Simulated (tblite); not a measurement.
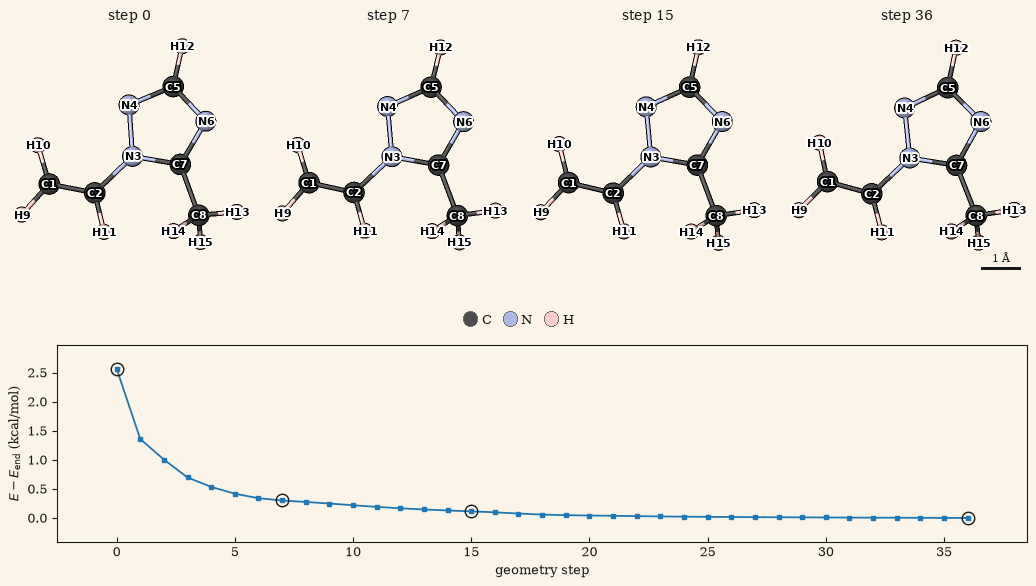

Frames of a relaxation of C$_{5}$H$_{7}$N$_{3}$, marked on the history of the run. The picture is a ball-and-stick view, seen at a tilt.

Level of theory: tblite 0.8.0, GFN2-xTB geometry optimisation, gas phase. 

Describe the path.

Answer. H10 moves most after the best rigid fit: 0.14 Å. Largest moves by element: H 0.14 Å, N 0.09 Å, C 0.08 Å. Some distances before and after: N3–N4 1.379 → 1.346 Å, N3–C7 1.392 → 1.363 Å, C1–H10 1.098 → 1.075 Å, N4–C5 1.323 → 1.306 Å. Bond angles that change, for instance: C1–C2–H11 118.5° → 123.4°, C1–C2–N3 126.2° → 122.9°, C2–N3–N4 125.1° → 122.6°. The energy falls by 2.57 kcal/mol in 36 geometry steps. From step 0 to 7: H atoms move most (0.05 Å), energy −2.27 kcal/mol. From step 7 to 15: H10 moves most (0.07 Å), energy −0.19 kcal/mol. From step 15 to 36: H9 moves most (0.06 Å), energy −0.11 kcal/mol.

| step | E − E(0), kcal/mol |
| --- | --- |
| 0 | 0.00 |
| 1 | -1.21 |
| 2 | -1.56 |
| 3 | -1.87 |
| 4 | -2.03 |
| 5 | -2.15 |
| 6 | -2.23 |
| 7 | -2.27 |
| 8 | -2.29 |
| 9 | -2.32 |
| 10 | -2.35 |
| 11 | -2.38 |
| 13 | -2.42 |
| 14 | -2.44 |
| 15 | -2.45 |
| 17 | -2.49 |
| 18 | -2.51 |
| 20 | -2.53 |
| 21 | -2.53 |
| 22 | -2.54 |
| 24 | -2.55 |
| 25 | -2.55 |
| 26 | -2.55 |
| 28 | -2.56 |
| 29 | -2.56 |
| 31 | -2.56 |
| 32 | -2.56 |
| 33 | -2.56 |
| 35 | -2.57 |
| 36 | -2.57 |
